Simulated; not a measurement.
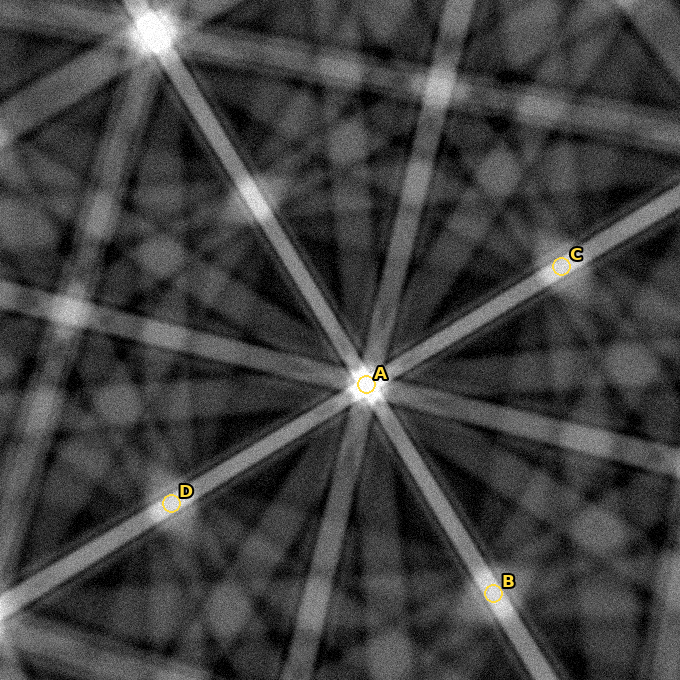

Simulated Kikuchi (electron backscatter) pattern at 15 kV: kinematic bands of width 2θ(Bragg) in gnomonic projection, seen from the camera side; the frame spans ±37° from its centre. Crystal: CmAs, space group Fm-3m (No. 225), a = 6.05 Å. Structure: the input geometry of an electronic-structure calculation (not necessarily at equilibrium).

Pole A is [001] and pole B is [012].

Index the poles C and D.

Answer. C is [-102], 26.6° from A and 36.9° from B. D is [102], 26.6° from A and 36.9° from B.

Which band joins A and B, and how wide is it?

Answer. It comes from the planes common to both zones. The strongest order is 2 0 0 with d = 3.027 Å, so the band is 2θ = 1.9° wide (λ = 0.0994 Å). Other orders of the same planes (4 0 0, 6 0 0) lie on the same centre line with other widths.

Timing: a run of the PBEsol single point behind this (2 atoms in its input) took 3.5 s of wall time on 4 threads (processor not recorded). The program was a development build.
